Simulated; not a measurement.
**Run report: SiCl₄F, molecular dynamics (part 1 of 5)**

The run: molecular dynamics of SiCl₄F, multiplicity 2. Method and program: UKS PBE-D4/def2-SVP.

It belongs to a series of runs on one base structure; here: dynamics from the highest image of the converged band. Figures and captions count atoms from 1; the log counts them from 0 in places.

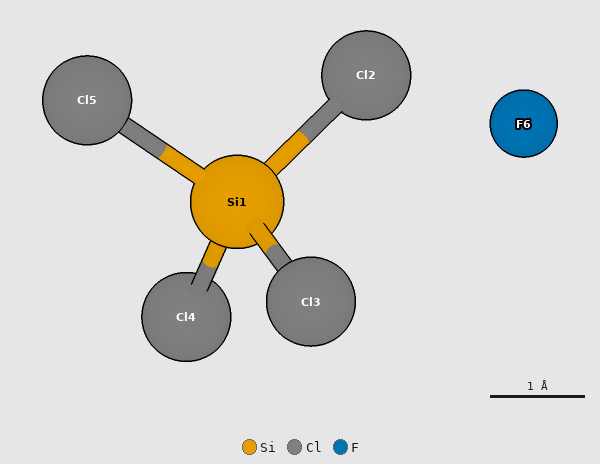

Fig. 1: The structure as given in the input (ball-and-stick view, seen at a tilt; atoms are numbered from 1 in the order of the input). Bond lengths as drawn: Cl–Si 2.03 to 2.09 Å.

**The input**
```yaml
crystal:
  periodic: [false, false, false]
  atoms:
    - { symbol: Si, position_ang: [-0.125671, -0.013746, 0.205738] }
    - { symbol: Cl, position_ang: [-1.060372, 0.070852, 2.073723] }
    - { symbol: Cl, position_ang: [1.897795, -0.060231, 0.393096] }
    - { symbol: Cl, position_ang: [-0.716807, 1.648259, -0.832175] }
    - { symbol: Cl, position_ang: [-0.803962, -1.706249, -0.723942] }
    - { symbol: F, position_ang: [0.811215, 0.061114, 3.31566] }
magnetization:
  spin_polarized: true
  initial_magnetization: 1
basis:
  gaussian: { orbitals: def2-SVP }
hamiltonian:
  xc: pbe
  dispersion: d4
md:
  timestep: 0.5
  n_steps: 200
  ensemble: nve
  temperature: 300.0
  initial_velocities: maxwell_boltzmann
  seed: 11260
```

Launched with:
```bash
dft run input.yaml --threads 4 --pin off --max-ram 5120MiB --backend cpu --events-out ev --progress --plain --runs-dir out
```

**Log**
```
Engine: dft, x86_64-unknown-linux-gnu
Functional definition: PBE
  parameter kappa = 0.804
  parameter beta = 0.06672455060314922
  exchange = pbe_x(kappa = kappa, mu = beta*pi^2/3)
  correlation = pbe_c(beta = beta)
1124 factors; their error is unknown
mean field evaluation 1: about -60634.8340 eV, gradient 3.3e1 eV
mean field evaluation 2: about -60308.9747 eV, gradient 1.3e2 eV
mean field evaluation 4: about -60637.6524 eV, gradient 2.0e1 eV
mean field evaluation 8: about -60640.1549 eV, gradient 8.0e-1 eV
mean field evaluation 16: about -60640.0695 eV, gradient 1.6e-3 eV
mean field evaluation 32: about -60639.9346 eV, gradient 5.8e0 eV
mean field -60640.06945864 eV, -2228.4814492896 hartree, gradient 3.1e-5 eV, S^2 0.751157; 4 other end points of the search recorded, 0 dependent functions left out
the calculation of the forces begins
reference -60640.06948381 eV, -2228.4814502146 hartree; 46, 45 occupied and 58, 59 virtual orbitals, 1124 factors
md step     0: t =     0.00 fs  T =   300.0 K  F+E_penalty+E_count = -60640.37053360 eV  E_kin = 0.155112 eV  conserved = -60640.21542160 eV  (93 SCF iters)
these checks for a lower state are left out or cut short: starts, cluster_reference, orbital_swaps, neighbouring_geometries, increment
1124 factors; their error is unknown
mean field -60640.06937303 eV, -2228.4814461436 hartree, gradient 1.2e-5 eV, S^2 0.751155; 0 other end points of the search recorded, 0 dependent functions left out
the calculation of the forces begins
reference -60640.06939819 eV, -2228.4814470682 hartree; 46, 45 occupied and 58, 59 virtual orbitals, 1124 factors
md step     1: t =     0.50 fs  T =   299.9 K  F+E_penalty+E_count = -60640.37046708 eV  E_kin = 0.155045 eV  conserved = -60640.21542160 eV  (28 SCF iters)
[... from here on the SCF iterations and repeated set-up lines of each step are left out, up to the last step ...]
md step     2: t =     1.00 fs  T =   299.5 K  F+E_penalty+E_count = -60640.37025166 eV  E_kin = 0.154830 eV  conserved = -60640.21542153 eV  (29 SCF iters)
md step     3: t =     1.50 fs  T =   298.8 K  F+E_penalty+E_count = -60640.36988843 eV  E_kin = 0.154467 eV  conserved = -60640.21542141 eV  (29 SCF iters)
md step     4: t =     2.00 fs  T =   297.8 K  F+E_penalty+E_count = -60640.36937947 eV  E_kin = 0.153958 eV  conserved = -60640.21542122 eV  (28 SCF iters)
md step     5: t =     2.50 fs  T =   296.5 K  F+E_penalty+E_count = -60640.36872797 eV  E_kin = 0.153307 eV  conserved = -60640.21542106 eV  (28 SCF iters)
md step     6: t =     3.00 fs  T =   295.0 K  F+E_penalty+E_count = -60640.36793776 eV  E_kin = 0.152517 eV  conserved = -60640.21542076 eV  (28 SCF iters)
md step     7: t =     3.50 fs  T =   293.2 K  F+E_penalty+E_count = -60640.36701394 eV  E_kin = 0.151593 eV  conserved = -60640.21542045 eV  (29 SCF iters)
md step     8: t =     4.00 fs  T =   291.2 K  F+E_penalty+E_count = -60640.36596222 eV  E_kin = 0.150542 eV  conserved = -60640.21542005 eV  (29 SCF iters)
md step     9: t =     4.50 fs  T =   288.9 K  F+E_penalty+E_count = -60640.36478926 eV  E_kin = 0.149370 eV  conserved = -60640.21541960 eV  (29 SCF iters)
md step    10: t =     5.00 fs  T =   286.4 K  F+E_penalty+E_count = -60640.36350239 eV  E_kin = 0.148083 eV  conserved = -60640.21541910 eV  (29 SCF iters)
md step    11: t =     5.50 fs  T =   283.7 K  F+E_penalty+E_count = -60640.36210964 eV  E_kin = 0.146691 eV  conserved = -60640.21541856 eV  (29 SCF iters)
md step    12: t =     6.00 fs  T =   280.8 K  F+E_penalty+E_count = -60640.36061956 eV  E_kin = 0.145202 eV  conserved = -60640.21541800 eV  (29 SCF iters)
md step    13: t =     6.50 fs  T =   277.8 K  F+E_penalty+E_count = -60640.35904121 eV  E_kin = 0.143624 eV  conserved = -60640.21541741 eV  (29 SCF iters)
md step    14: t =     7.00 fs  T =   274.6 K  F+E_penalty+E_count = -60640.35738397 eV  E_kin = 0.141967 eV  conserved = -60640.21541681 eV  (28 SCF iters)
md step    15: t =     7.50 fs  T =   271.2 K  F+E_penalty+E_count = -60640.35565751 eV  E_kin = 0.140241 eV  conserved = -60640.21541619 eV  (29 SCF iters)
md step    16: t =     8.00 fs  T =   267.8 K  F+E_penalty+E_count = -60640.35387167 eV  E_kin = 0.138456 eV  conserved = -60640.21541557 eV  (29 SCF iters)
md step    17: t =     8.50 fs  T =   264.2 K  F+E_penalty+E_count = -60640.35203631 eV  E_kin = 0.136621 eV  conserved = -60640.21541498 eV  (29 SCF iters)
md step    18: t =     9.00 fs  T =   260.6 K  F+E_penalty+E_count = -60640.35016118 eV  E_kin = 0.134747 eV  conserved = -60640.21541438 eV  (28 SCF iters)
md step    19: t =     9.50 fs  T =   256.9 K  F+E_penalty+E_count = -60640.34825590 eV  E_kin = 0.132842 eV  conserved = -60640.21541379 eV  (27 SCF iters)
md step    20: t =    10.00 fs  T =   253.2 K  F+E_penalty+E_count = -60640.34632979 eV  E_kin = 0.130917 eV  conserved = -60640.21541323 eV  (27 SCF iters)
md step    21: t =    10.50 fs  T =   249.5 K  F+E_penalty+E_count = -60640.34439181 eV  E_kin = 0.128979 eV  conserved = -60640.21541271 eV  (28 SCF iters)
md step    22: t =    11.00 fs  T =   245.7 K  F+E_penalty+E_count = -60640.34245036 eV  E_kin = 0.127038 eV  conserved = -60640.21541223 eV  (28 SCF iters)
md step    23: t =    11.50 fs  T =   242.0 K  F+E_penalty+E_count = -60640.34051331 eV  E_kin = 0.125102 eV  conserved = -60640.21541177 eV  (27 SCF iters)
md step    24: t =    12.00 fs  T =   238.2 K  F+E_penalty+E_count = -60640.33858779 eV  E_kin = 0.123177 eV  conserved = -60640.21541128 eV  (28 SCF iters)
md step    25: t =    12.50 fs  T =   234.5 K  F+E_penalty+E_count = -60640.33668048 eV  E_kin = 0.121270 eV  conserved = -60640.21541091 eV  (28 SCF iters)
md step    26: t =    13.00 fs  T =   230.9 K  F+E_penalty+E_count = -60640.33479699 eV  E_kin = 0.119386 eV  conserved = -60640.21541060 eV  (28 SCF iters)
md step    27: t =    13.50 fs  T =   227.3 K  F+E_penalty+E_count = -60640.33294222 eV  E_kin = 0.117532 eV  conserved = -60640.21541035 eV  (28 SCF iters)
md step    28: t =    14.00 fs  T =   223.8 K  F+E_penalty+E_count = -60640.33112019 eV  E_kin = 0.115710 eV  conserved = -60640.21541014 eV  (28 SCF iters)
md step    29: t =    14.50 fs  T =   220.3 K  F+E_penalty+E_count = -60640.32933406 eV  E_kin = 0.113924 eV  conserved = -60640.21541000 eV  (29 SCF iters)
md step    30: t =    15.00 fs  T =   217.0 K  F+E_penalty+E_count = -60640.32758611 eV  E_kin = 0.112176 eV  conserved = -60640.21540991 eV  (29 SCF iters)
md step    31: t =    15.50 fs  T =   213.7 K  F+E_penalty+E_count = -60640.32587773 eV  E_kin = 0.110468 eV  conserved = -60640.21540986 eV  (29 SCF iters)
md step    32: t =    16.00 fs  T =   210.4 K  F+E_penalty+E_count = -60640.32420951 eV  E_kin = 0.108800 eV  conserved = -60640.21540987 eV  (29 SCF iters)
md step    33: t =    16.50 fs  T =   207.3 K  F+E_penalty+E_count = -60640.32258116 eV  E_kin = 0.107171 eV  conserved = -60640.21540993 eV  (29 SCF iters)
md step    34: t =    17.00 fs  T =   204.2 K  F+E_penalty+E_count = -60640.32099168 eV  E_kin = 0.105582 eV  conserved = -60640.21541004 eV  (29 SCF iters)
md step    35: t =    17.50 fs  T =   201.2 K  F+E_penalty+E_count = -60640.31943941 eV  E_kin = 0.104029 eV  conserved = -60640.21541027 eV  (29 SCF iters)
md step    36: t =    18.00 fs  T =   198.3 K  F+E_penalty+E_count = -60640.31792183 eV  E_kin = 0.102511 eV  conserved = -60640.21541045 eV  (29 SCF iters)
md step    37: t =    18.50 fs  T =   195.4 K  F+E_penalty+E_count = -60640.31643612 eV  E_kin = 0.101025 eV  conserved = -60640.21541066 eV  (30 SCF iters)
md step    38: t =    19.00 fs  T =   192.6 K  F+E_penalty+E_count = -60640.31497889 eV  E_kin = 0.099568 eV  conserved = -60640.21541091 eV  (29 SCF iters)
md step    39: t =    19.50 fs  T =   189.8 K  F+E_penalty+E_count = -60640.31354637 eV  E_kin = 0.098135 eV  conserved = -60640.21541116 eV  (29 SCF iters)
md step    40: t =    20.00 fs  T =   187.1 K  F+E_penalty+E_count = -60640.31213454 eV  E_kin = 0.096723 eV  conserved = -60640.21541142 eV  (29 SCF iters)
md step    41: t =    20.50 fs  T =   184.4 K  F+E_penalty+E_count = -60640.31073920 eV  E_kin = 0.095328 eV  conserved = -60640.21541169 eV  (29 SCF iters)
md step    42: t =    21.00 fs  T =   181.7 K  F+E_penalty+E_count = -60640.30935606 eV  E_kin = 0.093944 eV  conserved = -60640.21541195 eV  (30 SCF iters)
md step    43: t =    21.50 fs  T =   179.0 K  F+E_penalty+E_count = -60640.30798089 eV  E_kin = 0.092569 eV  conserved = -60640.21541221 eV  (29 SCF iters)
md step    44: t =    22.00 fs  T =   176.4 K  F+E_penalty+E_count = -60640.30660958 eV  E_kin = 0.091197 eV  conserved = -60640.21541245 eV  (29 SCF iters)
md step    45: t =    22.50 fs  T =   173.7 K  F+E_penalty+E_count = -60640.30523825 eV  E_kin = 0.089826 eV  conserved = -60640.21541268 eV  (29 SCF iters)
md step    46: t =    23.00 fs  T =   171.1 K  F+E_penalty+E_count = -60640.30386336 eV  E_kin = 0.088450 eV  conserved = -60640.21541287 eV  (29 SCF iters)
md step    47: t =    23.50 fs  T =   168.4 K  F+E_penalty+E_count = -60640.30248152 eV  E_kin = 0.087069 eV  conserved = -60640.21541280 eV  (29 SCF iters)
md step    48: t =    24.00 fs  T =   165.7 K  F+E_penalty+E_count = -60640.30109054 eV  E_kin = 0.085678 eV  conserved = -60640.21541292 eV  (29 SCF iters)
md step    49: t =    24.50 fs  T =   163.0 K  F+E_penalty+E_count = -60640.29968811 eV  E_kin = 0.084275 eV  conserved = -60640.21541301 eV  (29 SCF iters)
md step    50: t =    25.00 fs  T =   160.3 K  F+E_penalty+E_count = -60640.29827274 eV  E_kin = 0.082860 eV  conserved = -60640.21541307 eV  (29 SCF iters)
md step    51: t =    25.50 fs  T =   157.5 K  F+E_penalty+E_count = -60640.29684358 eV  E_kin = 0.081431 eV  conserved = -60640.21541308 eV  (29 SCF iters)
md step    52: t =    26.00 fs  T =   154.7 K  F+E_penalty+E_count = -60640.29540052 eV  E_kin = 0.079987 eV  conserved = -60640.21541304 eV  (30 SCF iters)
md step    53: t =    26.50 fs  T =   151.9 K  F+E_penalty+E_count = -60640.29394415 eV  E_kin = 0.078531 eV  conserved = -60640.21541296 eV  (30 SCF iters)
md step    54: t =    27.00 fs  T =   149.0 K  F+E_penalty+E_count = -60640.29247579 eV  E_kin = 0.077063 eV  conserved = -60640.21541283 eV  (30 SCF iters)
md step    55: t =    27.50 fs  T =   146.2 K  F+E_penalty+E_count = -60640.29099749 eV  E_kin = 0.075585 eV  conserved = -60640.21541265 eV  (30 SCF iters)
md step    56: t =    28.00 fs  T =   143.3 K  F+E_penalty+E_count = -60640.28951197 eV  E_kin = 0.074100 eV  conserved = -60640.21541238 eV  (30 SCF iters)
md step    57: t =    28.50 fs  T =   140.4 K  F+E_penalty+E_count = -60640.28802277 eV  E_kin = 0.072611 eV  conserved = -60640.21541213 eV  (30 SCF iters)
md step    58: t =    29.00 fs  T =   137.6 K  F+E_penalty+E_count = -60640.28653395 eV  E_kin = 0.071122 eV  conserved = -60640.21541183 eV  (30 SCF iters)
md step    59: t =    29.50 fs  T =   134.7 K  F+E_penalty+E_count = -60640.28505020 eV  E_kin = 0.069639 eV  conserved = -60640.21541150 eV  (31 SCF iters)
md step    60: t =    30.00 fs  T =   131.8 K  F+E_penalty+E_count = -60640.28357685 eV  E_kin = 0.068166 eV  conserved = -60640.21541124 eV  (32 SCF iters)
md step    61: t =    30.50 fs  T =   129.0 K  F+E_penalty+E_count = -60640.28211942 eV  E_kin = 0.066709 eV  conserved = -60640.21541085 eV  (31 SCF iters)
md step    62: t =    31.00 fs  T =   126.2 K  F+E_penalty+E_count = -60640.28068409 eV  E_kin = 0.065274 eV  conserved = -60640.21541045 eV  (92 SCF iters)
md step    63: t =    31.50 fs  T =   123.5 K  F+E_penalty+E_count = -60640.27927727 eV  E_kin = 0.063867 eV  conserved = -60640.21541004 eV  (32 SCF iters)
md step    64: t =    32.00 fs  T =   120.9 K  F+E_penalty+E_count = -60640.27790558 eV  E_kin = 0.062496 eV  conserved = -60640.21540965 eV  (24 SCF iters)
md step    65: t =    32.50 fs  T =   118.3 K  F+E_penalty+E_count = -60640.27657576 eV  E_kin = 0.061166 eV  conserved = -60640.21540929 eV  (25 SCF iters)
md step    66: t =    33.00 fs  T =   115.8 K  F+E_penalty+E_count = -60640.27529460 eV  E_kin = 0.059886 eV  conserved = -60640.21540894 eV  (25 SCF iters)
md step    67: t =    33.50 fs  T =   113.5 K  F+E_penalty+E_count = -60640.27406880 eV  E_kin = 0.058660 eV  conserved = -60640.21540859 eV  (25 SCF iters)
md step    68: t =    34.00 fs  T =   111.2 K  F+E_penalty+E_count = -60640.27290491 eV  E_kin = 0.057497 eV  conserved = -60640.21540826 eV  (25 SCF iters)
md step    69: t =    34.50 fs  T =   109.1 K  F+E_penalty+E_count = -60640.27180920 eV  E_kin = 0.056401 eV  conserved = -60640.21540793 eV  (25 SCF iters)
md step    70: t =    35.00 fs  T =   107.1 K  F+E_penalty+E_count = -60640.27078766 eV  E_kin = 0.055380 eV  conserved = -60640.21540761 eV  (31 SCF iters)
md step    71: t =    35.50 fs  T =   105.3 K  F+E_penalty+E_count = -60640.26984574 eV  E_kin = 0.054438 eV  conserved = -60640.21540727 eV  (30 SCF iters)
md step    72: t =    36.00 fs  T =   103.6 K  F+E_penalty+E_count = -60640.26898878 eV  E_kin = 0.053582 eV  conserved = -60640.21540728 eV  (24 SCF iters)
md step    73: t =    36.50 fs  T =   102.1 K  F+E_penalty+E_count = -60640.26822066 eV  E_kin = 0.052814 eV  conserved = -60640.21540709 eV  (24 SCF iters)
md step    74: t =    37.00 fs  T =   100.8 K  F+E_penalty+E_count = -60640.26754543 eV  E_kin = 0.052138 eV  conserved = -60640.21540694 eV  (25 SCF iters)
md step    75: t =    37.50 fs  T =    99.7 K  F+E_penalty+E_count = -60640.26696620 eV  E_kin = 0.051559 eV  conserved = -60640.21540684 eV  (25 SCF iters)
md step    76: t =    38.00 fs  T =    98.8 K  F+E_penalty+E_count = -60640.26648534 eV  E_kin = 0.051079 eV  conserved = -60640.21540678 eV  (24 SCF iters)
md step    77: t =    38.50 fs  T =    98.1 K  F+E_penalty+E_count = -60640.26610445 eV  E_kin = 0.050698 eV  conserved = -60640.21540677 eV  (25 SCF iters)
md step    78: t =    39.00 fs  T =    97.5 K  F+E_penalty+E_count = -60640.26582440 eV  E_kin = 0.050418 eV  conserved = -60640.21540683 eV  (25 SCF iters)
md step    79: t =    39.50 fs  T =    97.2 K  F+E_penalty+E_count = -60640.26564519 eV  E_kin = 0.050238 eV  conserved = -60640.21540692 eV  (25 SCF iters)
md step    80: t =    40.00 fs  T =    97.0 K  F+E_penalty+E_count = -60640.26556610 eV  E_kin = 0.050159 eV  conserved = -60640.21540706 eV  (26 SCF iters)
md step    81: t =    40.50 fs  T =    97.0 K  F+E_penalty+E_count = -60640.26558562 eV  E_kin = 0.050178 eV  conserved = -60640.21540723 eV  (25 SCF iters)
md step    82: t =    41.00 fs  T =    97.3 K  F+E_penalty+E_count = -60640.26570151 eV  E_kin = 0.050294 eV  conserved = -60640.21540746 eV  (25 SCF iters)
md step    83: t =    41.50 fs  T =    97.7 K  F+E_penalty+E_count = -60640.26591078 eV  E_kin = 0.050503 eV  conserved = -60640.21540772 eV  (25 SCF iters)
md step    84: t =    42.00 fs  T =    98.3 K  F+E_penalty+E_count = -60640.26620986 eV  E_kin = 0.050802 eV  conserved = -60640.21540804 eV  (26 SCF iters)
md step    85: t =    42.50 fs  T =    99.0 K  F+E_penalty+E_count = -60640.26659448 eV  E_kin = 0.051186 eV  conserved = -60640.21540839 eV  (26 SCF iters)
md step    86: t =    43.00 fs  T =    99.9 K  F+E_penalty+E_count = -60640.26705987 eV  E_kin = 0.051651 eV  conserved = -60640.21540877 eV  (25 SCF iters)
md step    87: t =    43.50 fs  T =   100.9 K  F+E_penalty+E_count = -60640.26760077 eV  E_kin = 0.052192 eV  conserved = -60640.21540919 eV  (25 SCF iters)
md step    88: t =    44.00 fs  T =   102.1 K  F+E_penalty+E_count = -60640.26821150 eV  E_kin = 0.052802 eV  conserved = -60640.21540963 eV  (25 SCF iters)
md step    89: t =    44.50 fs  T =   103.4 K  F+E_penalty+E_count = -60640.26888605 eV  E_kin = 0.053476 eV  conserved = -60640.21541009 eV  (25 SCF iters)
md step    90: t =    45.00 fs  T =   104.8 K  F+E_penalty+E_count = -60640.26961817 eV  E_kin = 0.054208 eV  conserved = -60640.21541056 eV  (25 SCF iters)
md step    91: t =    45.50 fs  T =   106.4 K  F+E_penalty+E_count = -60640.27040142 eV  E_kin = 0.054990 eV  conserved = -60640.21541104 eV  (25 SCF iters)
md step    92: t =    46.00 fs  T =   108.0 K  F+E_penalty+E_count = -60640.27122919 eV  E_kin = 0.055818 eV  conserved = -60640.21541141 eV  (31 SCF iters)
md step    93: t =    46.50 fs  T =   109.6 K  F+E_penalty+E_count = -60640.27209511 eV  E_kin = 0.056683 eV  conserved = -60640.21541181 eV  (31 SCF iters)
md step    94: t =    47.00 fs  T =   111.4 K  F+E_penalty+E_count = -60640.27299264 eV  E_kin = 0.057580 eV  conserved = -60640.21541220 eV  (31 SCF iters)
md step    95: t =    47.50 fs  T =   113.1 K  F+E_penalty+E_count = -60640.27391546 eV  E_kin = 0.058503 eV  conserved = -60640.21541258 eV  (31 SCF iters)
md step    96: t =    48.00 fs  T =   115.0 K  F+E_penalty+E_count = -60640.27485744 eV  E_kin = 0.059445 eV  conserved = -60640.21541292 eV  (30 SCF iters)
md step    97: t =    48.50 fs  T =   116.8 K  F+E_penalty+E_count = -60640.27581283 eV  E_kin = 0.060400 eV  conserved = -60640.21541326 eV  (31 SCF iters)
md step    98: t =    49.00 fs  T =   118.7 K  F+E_penalty+E_count = -60640.27677615 eV  E_kin = 0.061363 eV  conserved = -60640.21541357 eV  (31 SCF iters)
md step    99: t =    49.50 fs  T =   120.5 K  F+E_penalty+E_count = -60640.27774235 eV  E_kin = 0.062328 eV  conserved = -60640.21541386 eV  (31 SCF iters)
md step   100: t =    50.00 fs  T =   122.4 K  F+E_penalty+E_count = -60640.27870684 eV  E_kin = 0.063293 eV  conserved = -60640.21541411 eV  (31 SCF iters)
md step   101: t =    50.50 fs  T =   124.3 K  F+E_penalty+E_count = -60640.27966565 eV  E_kin = 0.064251 eV  conserved = -60640.21541442 eV  (31 SCF iters)
md step   102: t =    51.00 fs  T =   126.1 K  F+E_penalty+E_count = -60640.28061506 eV  E_kin = 0.065200 eV  conserved = -60640.21541461 eV  (30 SCF iters)
md step   103: t =    51.50 fs  T =   127.9 K  F+E_penalty+E_count = -60640.28155220 eV  E_kin = 0.066137 eV  conserved = -60640.21541475 eV  (31 SCF iters)
md step   104: t =    52.00 fs  T =   129.7 K  F+E_penalty+E_count = -60640.28247471 eV  E_kin = 0.067060 eV  conserved = -60640.21541486 eV  (31 SCF iters)
md step   105: t =    52.50 fs  T =   131.5 K  F+E_penalty+E_count = -60640.28338086 eV  E_kin = 0.067966 eV  conserved = -60640.21541493 eV  (31 SCF iters)
md step   106: t =    53.00 fs  T =   133.2 K  F+E_penalty+E_count = -60640.28426951 eV  E_kin = 0.068855 eV  conserved = -60640.21541496 eV  (30 SCF iters)
md step   107: t =    53.50 fs  T =   134.9 K  F+E_penalty+E_count = -60640.28514013 eV  E_kin = 0.069725 eV  conserved = -60640.21541493 eV  (30 SCF iters)
md step   108: t =    54.00 fs  T =   136.5 K  F+E_penalty+E_count = -60640.28599285 eV  E_kin = 0.070578 eV  conserved = -60640.21541489 eV  (31 SCF iters)
md step   109: t =    54.50 fs  T =   138.1 K  F+E_penalty+E_count = -60640.28682834 eV  E_kin = 0.071414 eV  conserved = -60640.21541481 eV  (31 SCF iters)
md step   110: t =    55.00 fs  T =   139.7 K  F+E_penalty+E_count = -60640.28764786 eV  E_kin = 0.072233 eV  conserved = -60640.21541469 eV  (31 SCF iters)
md step   111: t =    55.50 fs  T =   141.3 K  F+E_penalty+E_count = -60640.28845320 eV  E_kin = 0.073039 eV  conserved = -60640.21541455 eV  (31 SCF iters)
```

Timing: the PBE-D4/def2-SVP dynamics run behind this (6 atoms in its input) took 4.2 min (wall time) on 4 threads of Intel Xeon Platinum 8375C (Ice Lake), with a peak memory of 0.22 GiB. The host was shared, and the program was a development build.
